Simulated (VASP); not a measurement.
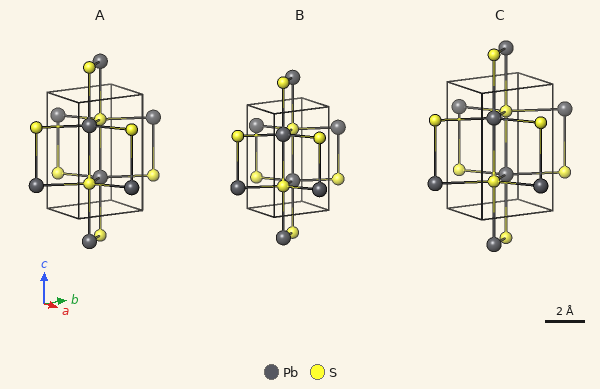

3 geometries from one relaxation of solid PbS (built on the h-MgO (five-fold) type), in shuffled order. Style: ball-and-stick. Shown: the cell of the calculation, slightly off an axis.

The run lets cell and atoms move.

Method: Kohn-Sham DFT of a periodic cell, PBE, VASP PAW PBE potentials, recommended (VASP). Settings: plane-wave cutoff 600 eV; k-point mesh 6 × 6 × 4; occupations fermi-dirac; smearing width 0.02 eV; no spin polarisation.

### Put them in the order of the run, from the start to the converged end.

B, C, A. They are steps 0, 1, 6, at +1049 meV per atom, +289 meV per atom relative to the last. After 6 geometry steps the energy has fallen by 1049 meV per atom. All forces vanish by symmetry, so only the cell relaxes. The pressure goes from 41.53 to 0.01 GPa. No atom moves by more than 0.005 Å relative to the cell. The drawn cell changes as follows: a = b 4.305 → 5.025 Å (+16.7 %), c 5.380 → 6.037 Å (+12.2 %); the volume changes by +52.9 %. Among the contacts that change: Pb–S 2.485 → 2.901 Å, Pb–S 2.690 → 3.018 Å. The space group stays P6_3/mmc (No. 194). The volume changes by over a tenth within one run on a fixed set of plane waves, so the end point should be relaxed again from the new cell.

Cost: the PBE cell relaxation behind this (4 atoms in its input) took 3.6 min (wall time) on one MPI rank of Intel Xeon Platinum 8488C (Sapphire Rapids). Launch command: `mpirun -np 1 vasp_std > vasp.out`. The host was shared, so the time is rough.
